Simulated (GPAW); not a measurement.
# STM contrast on 1T-CdBrI monolayer

What would a tunnelling microscope show on 1T-CdBrI monolayer?

Method: GPAW, PAW setups; layer in a repeated cell with vacuum, relaxation of atoms and in-plane cell, in the first sound run; inputs show where later runs differ, in GPAW 26.7.0.

**1. The structure**

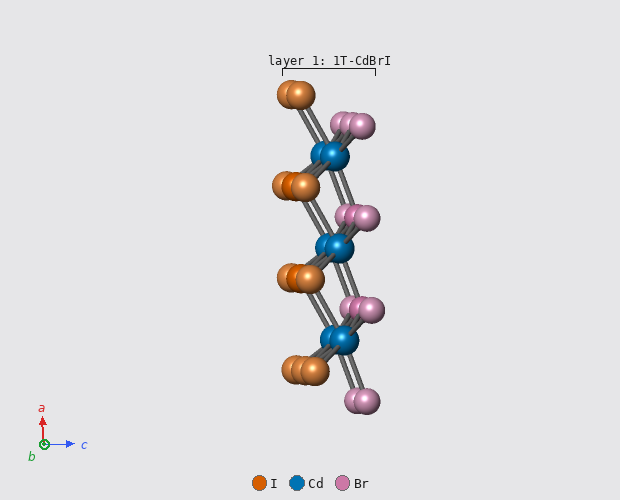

Start, viewed from the side, with the c axis across the page; iodine orange, cadmium blue, bromine pink. 2×1×1 cells are drawn. Some periodic images of atoms are drawn too.

The cell holds 3 atoms: 1 I, 1 Cd and 1 Br. Cell: a = 4.200 Å, b = 4.200 Å, c = 18.260 Å, α = 90.0°, β = 90.0°, γ = 120.0°. Vacuum lies along c.

**2. Relaxation**

The atoms are relaxed first, since the surface dipole, and with it the work function, follows the positions of the outer layers.

The input, run.py:

```python
import json
import numpy as np
from ase import Atoms
from ase.filters import FrechetCellFilter
from ase.optimize import BFGS
from gpaw import GPAW, PW

slab = Atoms(
    ['I', 'Cd', 'Br'],
    positions=[
        [2.10000, 1.21244, 8.00000],
        [0.00000, 0.00000, 9.35546],
        [-0.00000, 2.42487, 10.25976]],
    cell=[[4.2, 0.0, 0.0], [-2.1, 3.63731, 0.0], [0.0, 0.0, 18.2598]],
    pbc=[True, True, True])

slab.calc = GPAW(mode=PW(600), xc='PBE', kpts={'size': (9, 9, 1), 'gamma': True},
                 occupations={'name': 'fermi-dirac', 'width': 0.05}, nbands='160%',
                 convergence={'density': 1e-05}, maxiter=200,
                 symmetry={'tolerance': 1e-3}, txt='slab.txt')
result = {}
# The in-plane cell is free; stress needs a cell that repeats along all three vectors
path = []
opt = BFGS(FrechetCellFilter(slab, mask=[1, 1, 0, 0, 0, 1]), maxstep=0.2)
opt.attach(lambda: path.append((slab.get_potential_energy(), slab.positions.tolist(), slab.get_forces().tolist())))
result['relaxed'] = bool(opt.run(fmax=0.02, steps=45))
result['path'] = path
result['cell'] = slab.cell.tolist()
print('in-plane lattice', slab.cell.cellpar().round(4)[[0, 1, 5]])
energy = slab.get_potential_energy()
fermi = slab.calc.get_fermi_level()
v = slab.calc.get_electrostatic_potential().mean((0, 1)) - fermi
n = slab.calc.get_pseudo_density().mean((0, 1))
L = slab.cell[2, 2]
z = np.arange(len(v)) * L / len(v)
low, high = slab.positions[:, 2].min(), slab.positions[:, 2].max()
below, above = np.interp([low - 5.8, high + 5.8], z, v)
slopes = [np.interp(x, z, np.gradient(v, z)) for x in (low - 5.8, high + 5.8)]
eps = np.array([[slab.calc.get_eigenvalues(k, s) for k in range(len(slab.calc.get_ibz_k_points()))]
                for s in range(slab.calc.get_number_of_spins())]) - fermi
top, bottom = eps[eps < 0].max(), eps[eps > 0].min()
dipole = slab.get_dipole_moment()[2]
print(f'energy {energy:.4f} eV, Fermi level {fermi:.4f} eV, dipole {dipole:.5f} e A')
print(f'potential 5.8 A off the faces, from the Fermi level: lower {below:.4f} eV, upper {above:.4f} eV')
print(f'slope of the potential there: lower {slopes[0]:.5f}, upper {slopes[1]:.5f} eV/A')
print(f'nearest levels on the mesh: {top:.4f} and {bottom:.4f} eV')
print('magnetic moment', round(slab.get_magnetic_moment(), 3))
result.update(energy=energy, fermi=fermi, dipole=dipole, below=below, above=above, slopes=slopes, edges=[top, bottom],
              z=z.tolist(), v=v.tolist(), n=n.tolist(), positions=slab.positions.tolist(),
              forces=slab.get_forces(apply_constraint=False).tolist(), moments=slab.get_magnetic_moments().tolist())
json.dump(result, open('result.json', 'w'))
```

Run with:

```bash
> OMP_NUM_THREADS=1 OPENBLAS_NUM_THREADS=1 python run.py
```

Output:

```text
Step          Energy          fmax
BFGS:    0       -4.654038        3.399416
BFGS:    1       -5.168826        2.674952
BFGS:    2       -5.918323        1.120660
BFGS:    3       -6.011185        0.663228
BFGS:    4       -6.036056        0.440012
BFGS:    5       -6.053719        0.538515
BFGS:    6       -6.090317        0.620128
BFGS:    7       -6.134700        0.565224
BFGS:    8       -6.173330        0.408256
BFGS:    9       -6.195198        0.456759
BFGS:   10       -6.202197        0.367293
BFGS:   11       -6.208054        0.269794
BFGS:   12       -6.215501        0.132618
BFGS:   13       -6.217794        0.044672
BFGS:   14       -6.218105        0.006533
in-plane lattice [  4.2054   4.2054 120.    ]
energy -6.2181 eV, Fermi level -1.8187 eV, dipole -0.03649 e A
potential 5.8 A off the faces, from the Fermi level: lower 4.8948 eV, upper 4.9748 eV
slope of the potential there: lower -0.02362, upper -0.02361 eV/A
nearest levels on the mesh: -1.5199 and 1.0342 eV
magnetic moment 0.0
```

The job ended after 12 min (1 thread of AMD EPYC 7R32 (Zen 2), shared host; peak memory 0.44 GiB).

Numbers from this step:

* dipole along the normal: -0.03649 e·Å
* levels nearest the Fermi level on the mesh: -1.520, 1.034 eV from the Fermi level

Electrostatic potential energy of an electron (without an applied field's), less the Fermi level, planar mean against z:

| z (Å) | electrostatic potential energy of an electron (without an applied field's), less the Fermi level, planar mean (eV) |
| --- | --- |
| 0 | 4.94 |
| 1 | 4.91 |
| 2 | 4.89 |
| 3 | 4.86 |
| 4 | 4.84 |
| 5 | 4.79 |
| 6 | 4.23 |
| 7 | -4.64 |
| 8 | -6.97 |
| 9 | -7.31 |
| 10 | -2.88 |
| 11 | -7.60 |
| 12 | 4.23 |
| 13 | 5.02 |
| 14 | 5.03 |
| 15 | 5.01 |
| 16 | 4.99 |
| 17 | 4.97 |
| 18 | 4.94 |

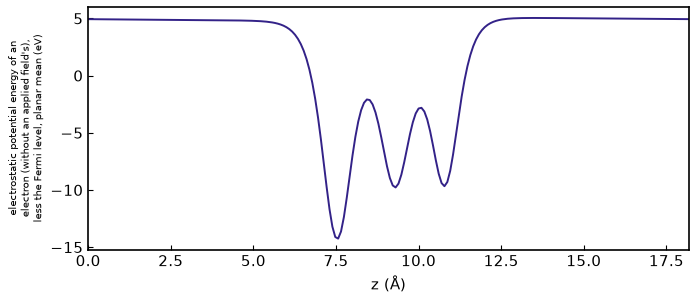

Electrostatic potential energy of an electron (without an applied field's), less the Fermi level, planar mean against z.

Table of pseudo valence density, planar mean by z:

| z (Å) | pseudo valence density, planar mean (e/Å³) |
| --- | --- |
| 4 | 7.1e-5 |
| 5 | 0.00143 |
| 6 | 0.0282 |
| 7 | 0.244 |
| 8 | 0.286 |
| 9 | 0.561 |
| 10 | 0.317 |
| 11 | 0.261 |
| 12 | 0.0466 |
| 13 | 0.00205 |
| 14 | 9.1e-5 |
| 15 | 4.1e-6 |

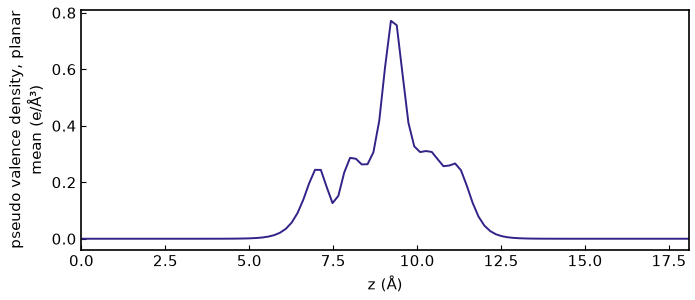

Pseudo valence density, planar mean, plotted against z.

The relaxation lowered the energy of the cell by 1.56 eV (energies extrapolated to zero smearing; the optimiser's log prints free energies). The largest force left on a free atom is 0.0065 eV/Å.

**3. Plane waves, PBE**

The work function is the vacuum plateau of the electrostatic potential less the Fermi level; a dipole layer lets the two faces have plateaus of their own.

This step: GPAW, PAW setups; slab in vacuum (GPAW 26.7.0).

The cell differs from the one that the last finished run ended in (c 18.260 → 19.270 Å).

The input, run.py:

```python
import json
import numpy as np
from ase import Atoms
from ase.dft.stm import STM
from gpaw import GPAW, PW

slab = Atoms(
    ['I', 'Cd', 'Br'],
    positions=[
        [2.10272, 1.21401, 8.00000],
        [0.00000, -0.00000, 9.76040],
        [-0.00000, 2.42801, 11.27019]],
    cell=[[4.20544, -0.0, 0.0], [-2.10272, 3.64202, 0.0], [0.0, 0.0, 19.2702]],
    pbc=[True, True, False])

slab.calc = GPAW(mode=PW(400), xc='PBE', kpts={'size': (9, 9, 1), 'gamma': True},
                 occupations={'name': 'fermi-dirac', 'width': 0.05}, nbands='160%',
                 convergence={'density': 1e-05}, maxiter=200,
                 poissonsolver={'dipolelayer': 'xy'},
                 symmetry={'tolerance': 1e-3}, txt='slab.txt')
result = {}
energy = slab.get_potential_energy()
fermi = slab.calc.get_fermi_level()
v = slab.calc.get_electrostatic_potential().mean((0, 1)) - fermi
n = slab.calc.get_pseudo_density().mean((0, 1))
L = slab.cell[2, 2]
z = np.arange(len(v)) * L / len(v)
low, high = slab.positions[:, 2].min(), slab.positions[:, 2].max()
below, above = np.interp([low - 5.8, high + 5.8], z, v)
slopes = [np.interp(x, z, np.gradient(v, z)) for x in (low - 5.8, high + 5.8)]
eps = np.array([[slab.calc.get_eigenvalues(k, s) for k in range(len(slab.calc.get_ibz_k_points()))]
                for s in range(slab.calc.get_number_of_spins())]) - fermi
top, bottom = eps[eps < 0].max(), eps[eps > 0].min()
dipole = slab.get_dipole_moment()[2]
print(f'energy {energy:.4f} eV, Fermi level {fermi:.4f} eV, dipole {dipole:.5f} e A')
print(f'potential 5.8 A off the faces, from the Fermi level: lower {below:.4f} eV, upper {above:.4f} eV')
print(f'slope of the potential there: lower {slopes[0]:.5f}, upper {slopes[1]:.5f} eV/A')
print(f'nearest levels on the mesh: {top:.4f} and {bottom:.4f} eV')
print('magnetic moment', round(slab.get_magnetic_moment(), 3))
result.update(energy=energy, fermi=fermi, dipole=dipole, below=below, above=above, slopes=slopes, edges=[top, bottom],
              z=z.tolist(), v=v.tolist(), n=n.tolist(), positions=slab.positions.tolist(),
              forces=slab.get_forces(apply_constraint=False).tolist(), moments=slab.get_magnetic_moments().tolist())

# Images need the states of the whole zone, up to time reversal
slab.calc = slab.calc.fixed_density(symmetry={'point_group': False}, txt='states.txt', nbands='250%',
                                    convergence={'bands': 'CBM+1.8'})
stm = STM(slab)
result['stm'] = []
for bias in [-2.0, -1.0, 1.5]:
    height = high + 4.0
    current = stm.get_averaged_current(bias, height)
    x, y, h = stm.scan(bias, current)
    i, f = divmod(height / L * stm.ldos.shape[2], 1)
    I = abs((1 - f) * stm.ldos[:, :, int(i)] + f * stm.ldos[:, :, int(i) + 1])
    print(f'bias {bias} V: mean current at 4.0 A {current:.4e}, corrugation {np.ptp(h):.4f} A')
    result['stm'].append(dict(bias=bias, current=current, h=(h - high).tolist(), I=I.tolist()))
json.dump(result, open('result.json', 'w'))
```

Output:

```text
energy -6.1112 eV, Fermi level -1.9447 eV, dipole -0.02658 e A
potential 5.8 A off the faces, from the Fermi level: lower 4.7416 eV, upper 5.0560 eV
slope of the potential there: lower -0.00003, upper 0.00004 eV/A
nearest levels on the mesh: -1.5637 and 0.9925 eV
magnetic moment 0.0
bias -2.0 V: mean current at 4.0 A 1.8405e-07, corrugation 0.2292 A
bias -1.0 V: mean current at 4.0 A 0.0000e+00, corrugation 0.0000 A
bias 1.5 V: mean current at 4.0 A 4.5436e-06, corrugation 0.1412 A
```

The job ended after 62 s (1 thread; peak memory 0.43 GiB).

Numbers from this step:

```yaml
dipole_along_the_normal: -0.02658 e·Å
levels_nearest_the_fermi_level_on_the_mesh: -1.564, 0.9925 eV from the Fermi level
upper_work_function: 5.056 eV
lower_work_function: 4.742 eV
corrugation_minus_2: 0.2292 Å
corrugation_1p5: 0.1412 Å
upper_ionisation_energy: 6.620 eV
```

Table of electrostatic potential energy of an electron (without an applied field's), less the Fermi level, planar mean by z:

| z (Å) | electrostatic potential energy of an electron (without an applied field's), less the Fermi level, planar mean (eV) |
| --- | --- |
| 0 | 4.90 |
| 1 | 4.74 |
| 2 | 4.74 |
| 3 | 4.74 |
| 4 | 4.74 |
| 5 | 4.73 |
| 6 | 4.60 |
| 7 | 2.05 |
| 8 | -14.2 |
| 9 | -2.22 |
| 10 | -8.06 |
| 11 | -7.53 |
| 12 | 1.37 |
| 13 | 4.89 |
| 14 | 5.05 |
| 15 | 5.06 |
| 16 | 5.06 |
| 17 | 5.06 |
| 18 | 5.06 |
| 19 | 5.01 |

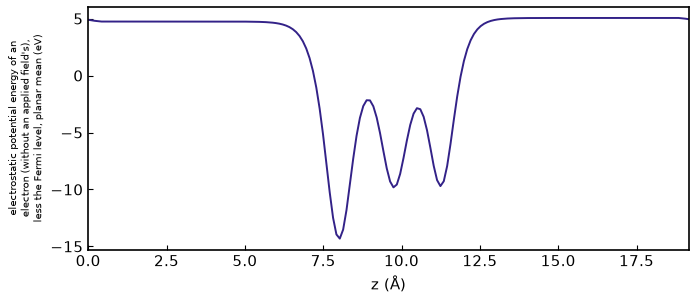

Electrostatic potential energy of an electron (without an applied field's), less the Fermi level, planar mean against z.

The pseudo valence density, planar mean by z:

| z (Å) | pseudo valence density, planar mean (e/Å³) |
| --- | --- |
| 4 | 1.9e-5 |
| 5 | 3.6e-4 |
| 6 | 0.00683 |
| 7 | 0.117 |
| 8 | 0.140 |
| 9 | 0.266 |
| 10 | 0.614 |
| 11 | 0.293 |
| 12 | 0.170 |
| 13 | 0.00924 |
| 14 | 4.0e-4 |
| 15 | 1.7e-5 |

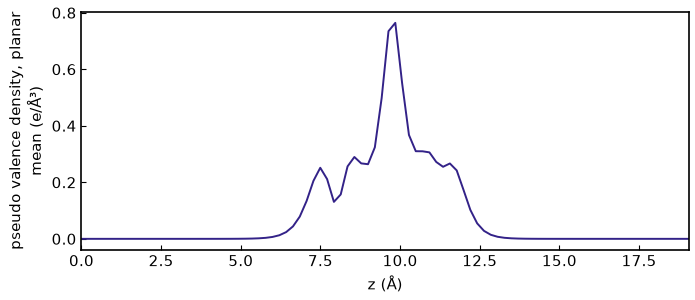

Pseudo valence density, planar mean, plotted against z.

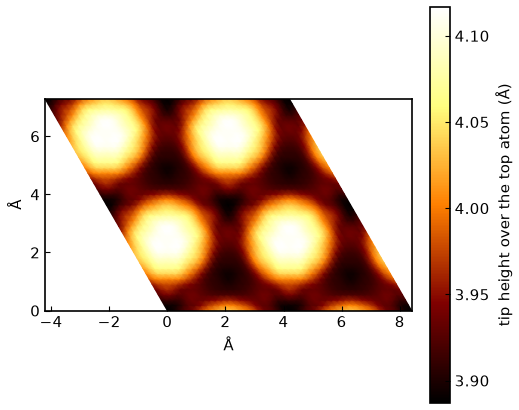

Tip height over the top atom over a1 and a2. Sample bias -2 V, constant current at the mean current 4.0 Å over the top atom. The cell is repeated, with its origin at the lower left corner.

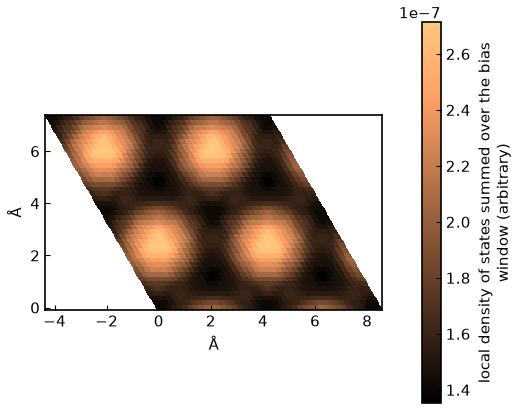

Local density of states summed over the bias window over a1 and a2. Sample bias -2 V, constant height 4.0 Å over the top atom. The cell is repeated, with its origin at the lower left corner.

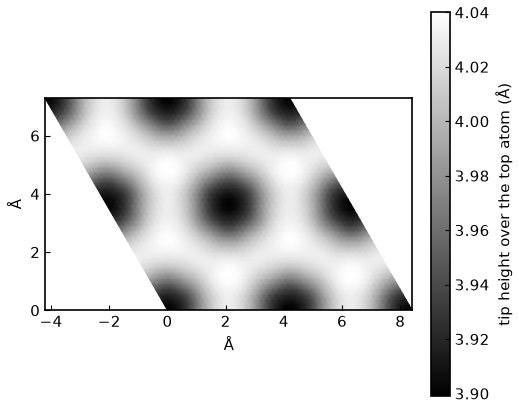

Tip height over the top atom over a1 and a2. Sample bias 1.5 V, constant current at the mean current 4.0 Å over the top atom. The cell is repeated, with its origin at the lower left corner.

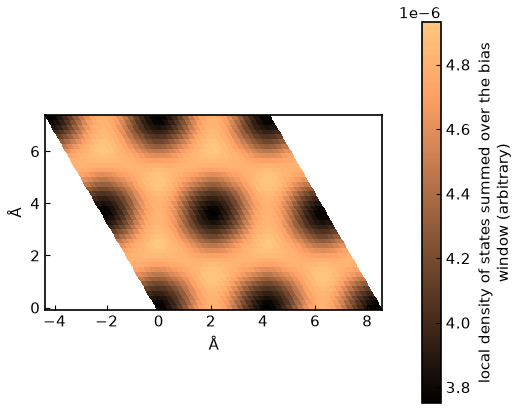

Local density of states summed over the bias window over a1 and a2. Sample bias 1.5 V, constant height 4.0 Å over the top atom. The cell is repeated, with its origin at the lower left corner.

The layer is gapped, so the Fermi level lies somewhere inside the gap, set by smearing and numerics, and these work functions are no property of the material; the band edges below the vacuum level are. The potential is flat to 3.8e-5 eV/Å where it is read, so the vacuum is wide enough. At -1 V the search found no usable constant-current contour near the set height, since the window lies inside the gap and carries no current, so the printed corrugation is no image; it is left out.

**4. A changed run**

One more run, with changed settings.

Edit run.py of step 3 so:

```diff
@@ -3,4 +3,3 @@
 from ase import Atoms
-from ase.dft.stm import STM
-from gpaw import GPAW, PW
+from gpaw import GPAW
 
@@ -15,5 +14,5 @@
 
-slab.calc = GPAW(mode=PW(400), xc='PBE', kpts={'size': (9, 9, 1), 'gamma': True},
+slab.calc = GPAW(mode='fd', h=0.4, xc='PBE', kpts={'size': (9, 9, 1), 'gamma': True},
                  occupations={'name': 'fermi-dirac', 'width': 0.05}, nbands='160%',
-                 convergence={'density': 1e-05}, maxiter=200,
+                 convergence={'density': 1e-05}, maxiter=75,
                  poissonsolver={'dipolelayer': 'xy'},
@@ -42,16 +41,2 @@
               forces=slab.get_forces(apply_constraint=False).tolist(), moments=slab.get_magnetic_moments().tolist())
-
-# Images need the states of the whole zone, up to time reversal
-slab.calc = slab.calc.fixed_density(symmetry={'point_group': False}, txt='states.txt', nbands='250%',
-                                    convergence={'bands': 'CBM+1.8'})
-stm = STM(slab)
-result['stm'] = []
-for bias in [-2.0, -1.0, 1.5]:
-    height = high + 4.0
-    current = stm.get_averaged_current(bias, height)
-    x, y, h = stm.scan(bias, current)
-    i, f = divmod(height / L * stm.ldos.shape[2], 1)
-    I = abs((1 - f) * stm.ldos[:, :, int(i)] + f * stm.ldos[:, :, int(i) + 1])
-    print(f'bias {bias} V: mean current at 4.0 A {current:.4e}, corrugation {np.ptp(h):.4f} A')
-    result['stm'].append(dict(bias=bias, current=current, h=(h - high).tolist(), I=I.tolist()))
 json.dump(result, open('result.json', 'w'))
```

Output:

```text
energy -6.4672 eV, Fermi level -4.9148 eV, dipole -0.02511 e A
potential 5.8 A off the faces, from the Fermi level: lower 4.7665 eV, upper 5.0631 eV
slope of the potential there: lower -0.00001, upper 0.00000 eV/A
nearest levels on the mesh: -1.5333 and 1.0117 eV
magnetic moment 0.0
```

Run time: 9.9 s. Hardware: 1 thread; peak memory 0.14 GiB.

The run finished. A setting was moved off its sound value on purpose, so it serves as a test and not as the result.

The fault put into the input: a grid far too coarse (mode = "fd" and h = 0.4).

The two runs compared:

| quantity | this run | sound run | difference |
| --- | --- | --- | --- |
| dipole along the normal (e·Å) | -0.025112 | -0.026584 | 0.00147 |
| upper work function (eV) | 5.0631 | 5.0560 | 0.00705 |
| lower work function (eV) | 4.7665 | 4.7416 | 0.0249 |
| upper ionisation energy (eV) | 6.5964 | 6.6197 | -0.0233 |

One result that differs is the dipole along the normal, -0.0251 e·Å against -0.0266 e·Å.

**5. Results**

```
work function, upper and lower face (Fermi level placed in the gap by the smearing) : 5.056 and 4.742 eV
ionisation energy from the upper face (highest filled level on the mesh)            : 6.62 eV
electron affinity from the upper face (lowest empty Kohn-Sham level on the mesh)    : 4.06 eV
dipole along the normal                                                             : -0.0266 e Å
corrugation at -2 V                                                                 : 0.229 Å
corrugation at 1.5 V                                                                : 0.141 Å
```

What this shows: The corrugation at constant current is largest at -2 V, where the tip height varies by 0.23 Å over the cell. Negative sample bias images filled states, positive bias empty ones. The two faces differ by 0.31 eV, the step that the slab's dipole makes (e p/(ε0 A) gives 0.31 eV), so the dipole layer is needed. The levels nearest the Fermi level on the mesh lie 2.56 eV apart, so the slab is gapped there: the smearing puts the Fermi level inside the gap, and from either face the ionisation energy is the work function plus 1.6 eV. Both are Kohn-Sham levels on the mesh, and semilocal gaps are too small, so the affinity tends to come out too large and the ionisation energy too small. The images are of Tersoff-Hamann type: an s-wave tip, no tip-sample forces, heights closer than in a microscope. With elements this heavy, spin-orbit coupling can move band edges by tenths of an eV. The relaxation of atoms and cell ran in a fully periodic cell without the dipole layer, so the atoms of this polar layer felt a small spurious field. Biases count from a Fermi level whose place in the gap is arbitrary, so only their reach past the band edges has a meaning. The layer's cell and atoms come from the relaxation; spin-orbit coupling and temperature are left out.

[Logs are printed without paths, hosts, clocks, repeated set-up lines and the standing remarks that a program may print on its own settings, such as how far it seeks lower states.]

[Hosts, paths, dates, database ids (printed as entryN), source tags and the programs' standing remarks are cut or masked in the printed files.]
